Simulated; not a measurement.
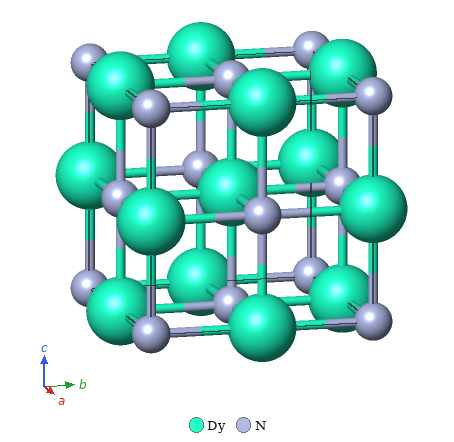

View slightly off an axis, drawn as a ball-and-stick model. The frame is the conventional unit cell; atoms at its boundary are shown with their periodic copies.

The bonds drawn are Dy–N up to 3.04 Å (cut-off distances).

Count the atoms and give the formula.

Answer. DyN. The cell holds 4 Dy, 4 N, counting shared atoms by their share.

Space group?

Answer. Fm-3m (No. 225), with Dy on 4b and N on 4a.

What structure family is shown?

Answer. Rock salt (NaCl type).

Give the coordination environment of Dy.

Answer. Six N in an octahedral arrangement.

The initial geometry was a structure type known for this compound. The cell was then strained or its atoms displaced on purpose. A calculation with the program used it as input.

At this level of theory the cell isn't at rest (compressed, at 10 GPa), so its distances can differ from those at equilibrium, the more so the softer the solid.

The PBE+U single point behind this (2 atoms in its input) took 11 s of wall time on 2 threads of Arm Neoverse V1, with a peak memory of 0.43 GiB. The host was shared, and the program was a development build.
